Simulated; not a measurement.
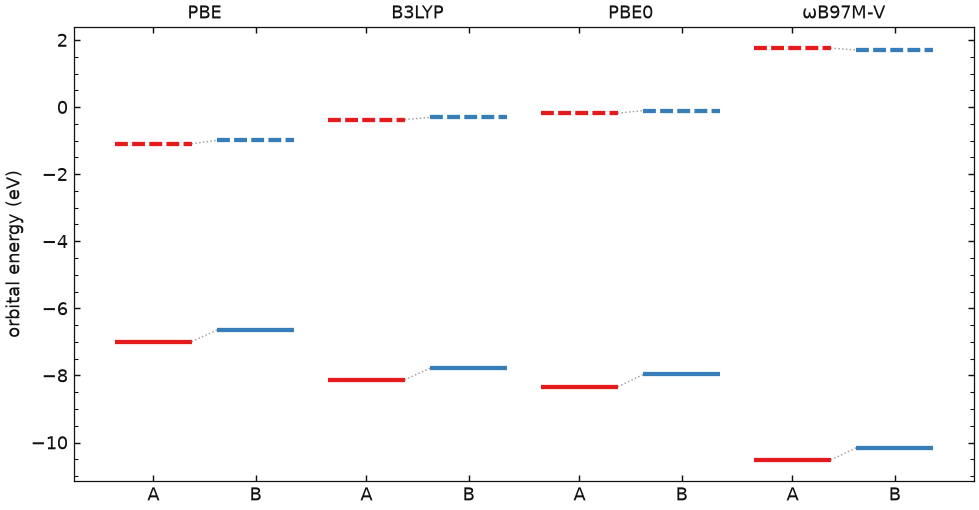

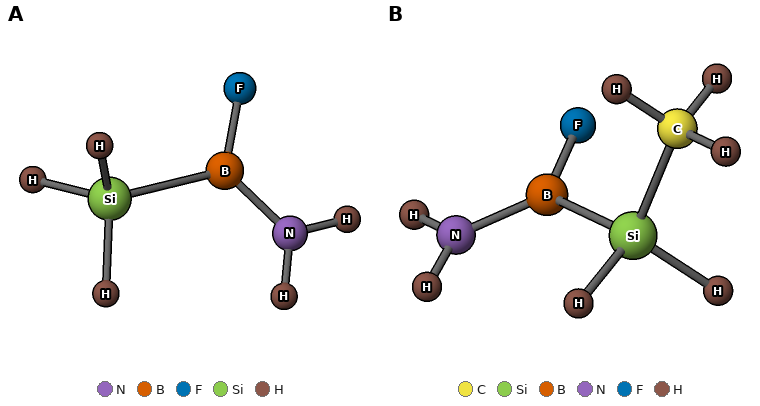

One change: A, BSiNH₅F (SMILES NB(F)[SiH3]), becomes B, CH₇BFNSi (SMILES C[SiH2]B(N)F). H on Si is replaced by CH₃. HOMO (solid) and LUMO (dashed) computed in def2-TZVPP at PBE0-D4/def2-TZVP geometries, both minima by their frequencies, gas phase. Empty levels above zero depend strongly on the basis.

Question: What does the change do to HOMO and LUMO?

Answer: PBE: the HOMO rises by 0.35 eV, the LUMO rises by 0.10 eV, and the separation goes from 5.90 to 5.65 eV. B3LYP: the HOMO rises by 0.35 eV, the LUMO rises by 0.07 eV, and the separation goes from 7.76 to 7.47 eV. PBE0: the HOMO rises by 0.37 eV, the LUMO rises by 0.08 eV, and the separation goes from 8.16 to 7.87 eV. ωB97M-V: the HOMO rises by 0.37 eV, the LUMO falls by 0.06 eV, and the separation goes from 12.28 to 11.85 eV.

Question: Do the functionals agree on the effect?

Answer: Not on every direction; the HOMO shift lies between 0.35 and 0.37 eV and the LUMO shift between −0.06 and 0.10 eV, while the separations themselves differ by up to 6.4 eV between functionals.

Note: one conformer of each flexible molecule.
